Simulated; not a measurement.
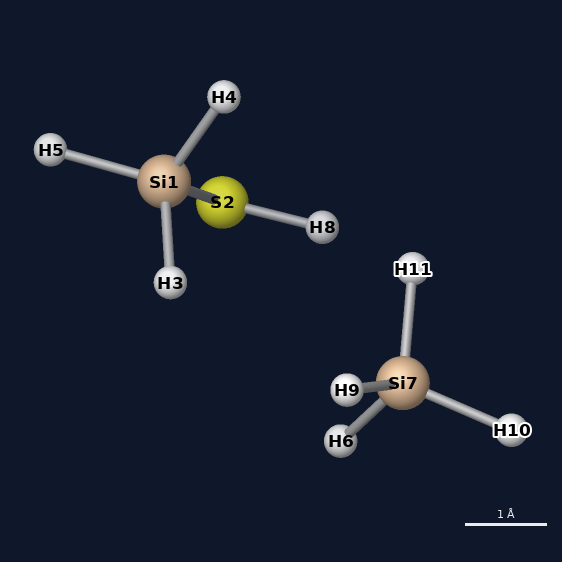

The computed structure is the end point of a PBE0-D4/def2-TZVP optimisation. No frequency run is at hand to confirm it as a minimum.

Which atoms are bonded, and how long are the bonds?

```csv
bond,length (Å)
Si1–S2,2.135
Si1–H3,1.486
Si1–H4,1.484
Si1–H5,1.483
S2–H8,1.344
H6–Si7,1.484
Si7–H9,1.483
Si7–H10,1.484
Si7–H11,1.488
```

Timing: the PBE0-D4/def2-TZVP run behind this (11 atoms in its input) took 92 s on 4 threads of Arm Neoverse V2. The host was shared with other jobs. The program was a development build.
